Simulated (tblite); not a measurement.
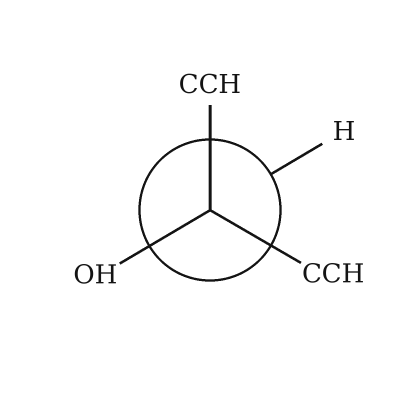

A Newman projection along the Si–O bond, silicon in front; angles are drawn as computed, but eclipsed bonds slightly apart. The computed structure is the end point of a GFN2-xTB optimisation. A GFN2-xTB frequency run at this geometry shows a minimum.

Question: Which molecule is it?

Answer: C4H4O2Si, C#C[Si](O)(O)C#C

Question: What is the torsion angle from the front OH to the back H? The sign is positive where the front bond must turn clockwise to cover the back bond.

Answer: 180°, antiperiplanar (anti).

Run time: the GFN2-xTB harmonic vibrations run behind this (11 atoms in its input) took 0.45 s of wall time on one thread of Arm Neoverse N1, with a peak memory of 0.18 GiB. The host was shared with other jobs.
